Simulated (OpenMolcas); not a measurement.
**Single-point calculation, with input and output: CH₈Si₂ (part 1 of 2)**

- system: CH₈Si₂, SMILES [SiH3]C[SiH3]
- method: HF/ANO-XS-VDZP, RHF, DKH2 (OpenMolcas 26.06)

The geometry comes from this level: PBE0-D4/def2-TZVP.

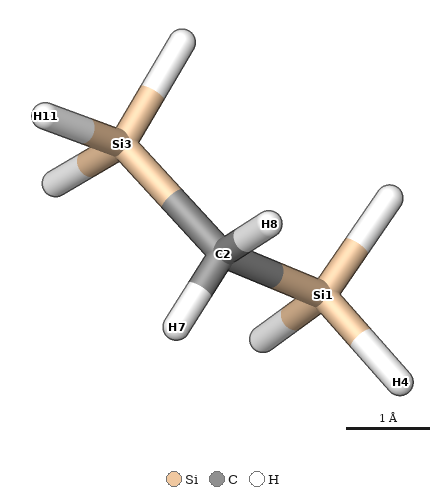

Fig. 1: The structure as given in the input (stick view, seen at an oblique angle; atoms are numbered from 1 in the order of the input).

**Input**
```
* CH8Si2 Hartree-Fock

&GATEWAY
  Coord
  11
  angstrom
  Si      -1.158980       1.034720      -0.344660
  C       -0.286340      -0.621440      -0.365590
  Si       1.335180      -0.652340       0.569590
  H       -2.435800       0.976800      -1.106490
  H       -0.293510       2.078920      -0.955560
  H       -1.463790       1.436810       1.054620
  H       -0.954100      -1.377620       0.060730
  H       -0.099440      -0.908830      -1.405770
  H        1.110650      -0.304370       1.998260
  H        2.282060       0.336720      -0.011600
  H        1.964060      -1.999380       0.506460
  Basis = ANO-XS-VDZP
  Group = NoSym
  RICD

&SEWARD
  Relativistic = R02E00

&SCF
  PrOrbitals = 1 2
```

Run on 1 thread of Intel Xeon (Granite Rapids), 64 GiB of memory available, shared host.

Command:
```bash
export MOLCAS_MEM=1860
pymolcas step1.inp > step1.log
```

**What the program printed**
```
--- Start Module: gateway ---

                                              &GATEWAY

                       available to each process: 1.9 GB of memory, 1 thread

++    Symmetry information:
      ---------------------

                    Character Table for C1

                             E
                    a        1  x, y, xy, Rz, z, xz, Ry, yz, Rx, I
--

++    Basis set information:
      ----------------------

      Basis set label: SI.ANO-XS...4S3P1D.

      Electronic valence basis set:
      ------------------
      Associated Effective Charge  14.000000 au
      Associated Actual Charge     14.000000 au
      Nuclear Model: Finite nucleus - Gaussian distribution
        Gaussian exponent, Xi/bohr**(-2):  4.34677E+08

      Shell  nPrim  nBasis  Cartesian Spherical Contaminant
         s      11       4        X
         p       7       3        X
         d       1       1                 X

      Basis set label: C.ANO-XS...3S2P1D.

      Electronic valence basis set:
      ------------------
      Associated Effective Charge   6.000000 au
      Associated Actual Charge      6.000000 au
      Nuclear Model: Finite nucleus - Gaussian distribution
        Gaussian exponent, Xi/bohr**(-2):  6.80775E+08

      Shell  nPrim  nBasis  Cartesian Spherical Contaminant
         s       8       3        X
         p       4       2        X
         d       1       1                 X

      Basis set label: SI.ANO-XS...4S3P1D.

      Electronic valence basis set:
      ------------------
      Associated Effective Charge  14.000000 au
      Associated Actual Charge     14.000000 au
      Nuclear Model: Finite nucleus - Gaussian distribution
        Gaussian exponent, Xi/bohr**(-2):  4.34677E+08

      Shell  nPrim  nBasis  Cartesian Spherical Contaminant
         s      11       4        X
         p       7       3        X
         d       1       1                 X

      Basis set label: H.ANO-XS...2S1P.

      Electronic valence basis set:
      ------------------
      Associated Effective Charge   1.000000 au
      Associated Actual Charge      1.000000 au
      Nuclear Model: Finite nucleus - Gaussian distribution
        Gaussian exponent, Xi/bohr**(-2):  2.12482E+09

      Shell  nPrim  nBasis  Cartesian Spherical Contaminant
         s       4       2        X
         p       1       1        X
--

++    Molecular structure info:
      -------------------------

                    ************************************************
                    **** Cartesian Coordinates / bohr, angstrom ****
                    ************************************************

     Center  Label                x              y              z                     x              y              z
        1      SI1             -2.190155       1.955337      -0.651313             -1.158980       1.034720      -0.344660
        2      C2              -0.541104      -1.174351      -0.690865             -0.286340      -0.621440      -0.365590
        3      SI3              2.523125      -1.232744       1.076369              1.335180      -0.652340       0.569590
        4      H4              -4.602995       1.845884      -2.090963             -2.435800       0.976800      -1.106490
        5      H5              -0.554654       3.928589      -1.805747             -0.293510       2.078920      -0.955560
        6      H6              -2.766162       2.715177       1.992943             -1.463790       1.436810       1.054620
        7      H7              -1.802988      -2.603325       0.114763             -0.954100      -1.377620       0.060730
        8      H8              -0.187914      -1.717440      -2.656520             -0.099440      -0.908830      -1.405770
        9      H9               2.098824      -0.575176       3.776164              1.110650      -0.304370       1.998260
       10      H10              4.312468       0.636309      -0.021921              2.282060       0.336720      -0.011600
       11      H11              3.711535      -3.778281       0.957071              1.964060      -1.999380       0.506460

                    ***************************************
                    *    InterNuclear Distances / bohr    *
                    ***************************************

               1 SI1           2 C2            3 SI3           4 H4            5 H5            6 H6
    1 SI1      0.000000
    2 C2       3.537780        0.000000
    3 SI3      5.946743        3.537799        0.000000
    4 H4       2.811827        5.251767        8.384004        0.000000
    5 H5       2.810926        5.223327        6.664733        4.561587        0.000000
    6 H6       2.810913        5.223231        6.663538        4.561569        4.559954        0.000000
    7 H7       4.638768        2.069626        4.638796        5.700941        6.921892        5.722039
    8 H8       4.638870        2.069659        4.638871        5.701760        5.721535        6.921919
    9 H9       6.663437        5.223273        2.810929        9.230336        7.647390        6.137947
   10 H10      6.664839        5.223327        2.810934        9.231982        6.140849        7.647770
   11 H11      8.383986        5.251770        2.811816       10.490622        9.231976        9.230309

               7 H7            8 H8            9 H9           10 H10          11 H11
    7 H7       0.000000
    8 H8       3.327652        0.000000
    9 H9       5.722183        6.921948        0.000000
   10 H10      6.921901        5.721424        4.559974        0.000000
   11 H11      5.700874        5.701825        4.561579        4.561594        0.000000

                    *******************************************
                    *    InterNuclear Distances / angstrom    *
                    *******************************************

               1 SI1           2 C2            3 SI3           4 H4            5 H5            6 H6
    1 SI1      0.000000
    2 C2       1.872112        0.000000
    3 SI3      3.146881        1.872123        0.000000
    4 H4       1.487955        2.779115        4.436624        0.000000
    5 H5       1.487478        2.764066        3.526825        2.413888        0.000000
    6 H6       1.487471        2.764015        3.526193        2.413878        2.413024        0.000000
    7 H7       2.454730        1.095199        2.454745        3.016808        3.662908        3.027972
    8 H8       2.454784        1.095216        2.454785        3.017242        3.027706        3.662922
    9 H9       3.526139        2.764037        1.487479        4.884483        4.046825        3.248062
   10 H10      3.526881        2.764065        1.487482        4.885355        3.249597        4.047025
   11 H11      4.436614        2.779117        1.487949        5.551398        4.885351        4.884469

               7 H7            8 H8            9 H9           10 H10          11 H11
    7 H7       0.000000
    8 H8       1.760917        0.000000
    9 H9       3.028049        3.662937        0.000000
   10 H10      3.662912        3.027647        2.413034        0.000000
   11 H11      3.016773        3.017276        2.413884        2.413892        0.000000

                    **************************************
                    *    Valence Bond Angles / degree    *
                    **************************************
                          Atom centers                 Phi
                      4 H4       1 SI1      5 H5       108.44
                      4 H4       1 SI1      6 H6       108.44
                      5 H5       1 SI1      6 H6       108.41
                      7 H7       2 C2       8 H8       107.01
                      9 H9       3 SI3     10 H10      108.41
                      9 H9       3 SI3     11 H11      108.44
                     10 H10      3 SI3     11 H11      108.44
--

            Nuclear Potential Energy            151.52995063 au

--- Stop Module: gateway /rc=_RC_ALL_IS_WELL_ ---

--- Start Module: seward ---

                                              &SEWARD

                       available to each process: 1.9 GB of memory, 1 thread

               SEWARD will generate:
                  Multipole Moment integrals up to order  2
                  Kinetic Energy integrals
                  Nuclear Attraction integrals (finite nuclei - Gaussian type)
                  One-Electron Hamiltonian integrals
                  Velocity integrals
                  Relativistic Douglas-Kroll-Hess integrals:
                    - Parametrization         : EXP
                    - DKH order of Hamiltonian: 2
                    - DKH order of Properties : 0
                         - multipole moment operators
                         - electric potential operators
                         - contact operators
                  Orbital angular momentum around (  0.0399   0.0865   0.0509 )
                  Velocity quadrupole around (  0.0399   0.0865   0.0509 )
                  RI decomposed two-electron repulsion integrals stored Cholesky style
                   - acCD auxiliary basis
                   - CD Threshold:   1.00E-04

                   Integrals are discarded if absolute value <: 1.00E-14
                   Integral cutoff threshold is set to       <: 1.00E-16

            Nuclear Potential Energy            151.52995063 au

      Basis set specifications :
      Symmetry species         a
      Basis functions           90

--- Stop Module: seward /rc=_RC_ALL_IS_WELL_ ---

--- Start Module: scf ---

                                                &SCF

                       available to each process: 1.9 GB of memory, 1 thread

++    Input section:
      --------------

      Header of the integral files:

      Cartesian coordinates in angstrom:
      -----------------------------------------------------
      No.  Label        X            Y            Z
      -----------------------------------------------------
       1   SI1       -1.15898000   1.03472000  -0.34466000
       2   C2        -0.28634000  -0.62144000  -0.36559000
       3   SI3        1.33518000  -0.65234000   0.56959000
       4   H4        -2.43580000   0.97680000  -1.10649000
       5   H5        -0.29351000   2.07892000  -0.95556000
       6   H6        -1.46379000   1.43681000   1.05462000
       7   H7        -0.95410000  -1.37762000   0.06073000
       8   H8        -0.09944000  -0.90883000  -1.40577000
       9   H9         1.11065000  -0.30437000   1.99826000
      10   H10        2.28206000   0.33672000  -0.01160000
      11   H11        1.96406000  -1.99938000   0.50646000
      -----------------------------------------------------
      Nuclear repulsion energy =  151.52995063
--

++    Orbital specifications:
      -----------------------

      Symmetry species               1
                                     a
      Frozen orbitals                0
      Occupied orbitals             21
      Secondary orbitals            69
      Deleted orbitals               0
      Total number of orbitals      90
      Number of basis functions     90
--

      Molecular charge                           0.000

++    Optimization specifications:
      ----------------------------

      SCF Algorithm: LK-RI/DF
      LK screening threshold:                     4.50E-02
      Local-Exchange (LK) algorithm.
       - the density matrix is decomposed
      The actual AO density is used
      Number of density matrices in core                 5
      Maximum number of NDDO SCF iterations            400
      Maximum number of HF SCF iterations              400
      Threshold for SCF energy change             1.00E-09
      Threshold for density matrix                1.00E-04
      Threshold for Fock matrix                   1.50E-04
      Threshold for linear dependence             1.00E-09
      Threshold at which DIIS is turned on        1.50E-01
      Maximum depth in the DIIS procedure                5
      Maximum depth in the BFGS Hessian update          30
      Threshold at which QNR/C2DIIS is turned on  7.50E-02
      Threshold for Norm(delta) (QNR/C2DIIS)      1.00E-03
      All orbitals punched on: SCFORB
--

      Input vectors read from INPORB
      Orbital file label: *Guess orbitals

++ Convergence information
                                   SCF        iterations: Energy and convergence statistics

Iter     Tot. SCF        One-elec.       Two-elec.     Energy      Max Dij or  Max Fij      DNorm      TNorm      AccCon     Time
         Energy          Energy          Energy        Change      Delta Norm                                                in Sec.
   1  -621.117513820 -1151.599493950   378.952029504   0.00E+00    2.41E-01*   1.20E-01*    8.44E+00   1.38E+02   None         0.
   2  -621.543905986 -1162.662804051   389.588947439  -4.26E-01*   7.66E-02*   3.21E-02*    8.27E+00   1.40E+02   EDIIS        0.
   3  -621.565387687 -1160.410148083   387.314809771  -2.15E-02*   2.70E-02*   1.18E-02*    8.30E+00   1.40E+02   c2DIIS       0.
   4  -621.568643653 -1161.068554209   387.969959930  -3.26E-03*   1.41E-02*   4.54E-03*    8.30E+00   1.40E+02   QNRc2DIIS    0.
   5  -621.568971057 -1160.928407614   387.829485931  -3.27E-04*   5.21E-03*   2.11E-03*    8.30E+00   1.40E+02   QNRc2DIIS    0.
   6  -621.569039846 -1160.972217243   387.873226772  -6.88E-05*   1.01E-03*   2.10E-04*    8.30E+00   1.40E+02   QNRc2DIIS    0.
   7  -621.569041405 -1160.975577698   387.876585667  -1.56E-06*   2.22E-04    4.15E-05     8.30E+00   1.40E+02   QNRc2DIIS    0.
   8  -621.569041466 -1160.975222002   387.876229911  -6.06E-08*   2.39E-05    6.36E-06     8.30E+00   1.40E+02   QNRc2DIIS    0.
   9  -621.569041467 -1160.975363491   387.876371399  -8.57E-10    5.85E-06    1.20E-06     8.30E+00   1.40E+02   QNRc2DIIS    0.

       Convergence after   9 Iterations
--

 *****************************************************************************************************************************
 *                                             SCF/KS-DFT Program, Final results                                             *
 *                                                       Final Results                                                       *
 *****************************************************************************************************************************

::    Total SCF energy                               -621.5690414668
      One-electron energy                           -1160.9753634913
      Two-electron energy                             387.8763713990
      Nuclear repulsion energy                        151.5299506254
      Kinetic energy (interpolated)                   629.3090484510
      Virial theorem                                    0.9877007855
      Total spin, S(S+1)                                0.0000000000
      Total spin, S                                     0.0000000000
      Max non-diagonal density matrix element           0.0000060656
      Max non-diagonal Fock matrix element              0.0000006718

      All orbitals with orbital energies smaller than  E(LUMO)+0.5 are printed

++    Molecular orbitals:
      -------------------

      Title: SCF orbitals

      Molecular orbitals for symmetry species 1: a
```

Run time: the OpenMolcas run behind this (11 atoms in its input) needed 2 s on one thread of Intel Xeon 6975P-C (Granite Rapids). The machine was shared with other jobs.
